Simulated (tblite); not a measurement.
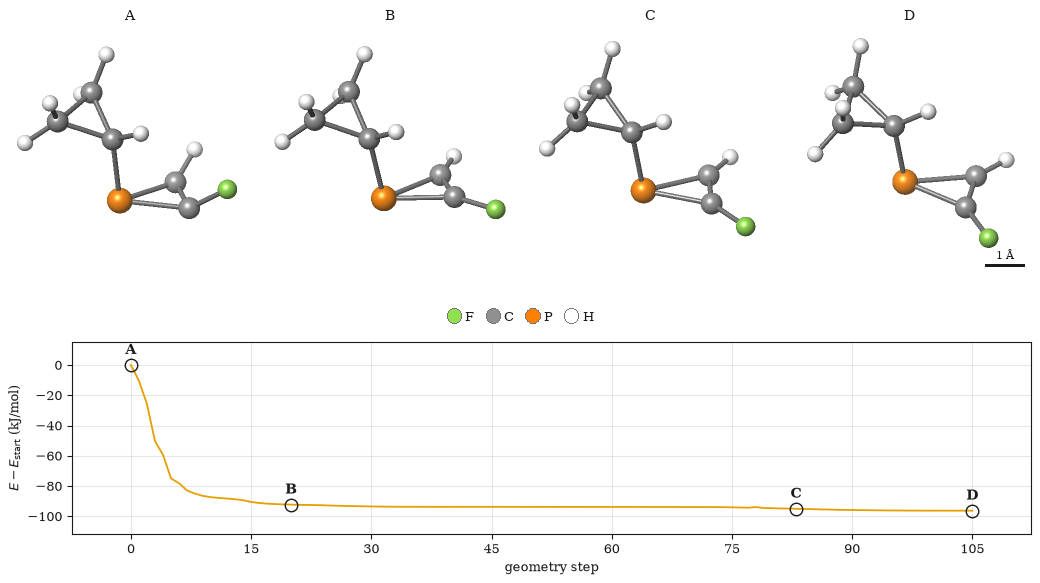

Frames of a relaxation of C$_{5}$H$_{6}$FP, marked on the history of the run. Style: ball-and-stick. Shown from a free direction.

Method: GFN2-xTB geometry optimisation, gas phase (tblite 0.8.0). 

> What happens along the run?

After 105 geometry steps the energy has fallen by 96.3 kJ/mol. The largest move after the best rigid fit is that of the F atom, 1.36 Å. By element the largest moves are F 1.36 Å, H 0.86 Å, P 0.69 Å, C 0.59 Å. Some distances before and after: C–P 1.816 → 1.857 Å, C–F 1.353 → 1.322 Å, C–P 1.797 → 1.822 Å, C–C 1.506 → 1.490 Å. Bond angles that change, for instance: F–C–C 119.9° → 141.9°, C–C–H 128.2° → 144.7°, F–C–P 134.7° → 147.5°. Groups turn about C–P by about 50°. From step 0 to 20: the F atom moves most (0.56 Å), energy −92.3 kJ/mol. From step 20 to 83: the F atom moves most (0.50 Å), energy −2.76 kJ/mol. From step 83 to 105: the F atom moves most (0.52 Å), energy −1.24 kJ/mol.

| step | E − E(0), kJ/mol |
| --- | --- |
| 0 | 0.00 |
| 1 | -10.38 |
| 2 | -25.80 |
| 3 | -50.29 |
| 4 | -59.33 |
| 5 | -74.91 |
| 6 | -78.12 |
| 7 | -82.93 |
| 8 | -85.00 |
| 9 | -86.53 |
| 10 | -87.36 |
| 15 | -90.50 |
| 20 | -92.27 |
| 25 | -92.88 |
| 30 | -93.47 |
| 35 | -93.70 |
| 40 | -93.73 |
| 45 | -93.74 |
| 50 | -93.76 |
| 55 | -93.78 |
| 60 | -93.80 |
| 65 | -93.82 |
| 70 | -93.86 |
| 75 | -94.05 |
| 80 | -94.62 |
| 85 | -95.24 |
| 90 | -95.83 |
| 95 | -96.15 |
| 100 | -96.25 |
| 105 | -96.27 |

Run time: the GFN2-xTB geometry optimisation behind this (13 atoms in its input) took 0.43 s of wall time on one thread of Arm Neoverse V2, with a peak memory of 0.18 GiB. The host was shared with other jobs, which can slow a run.
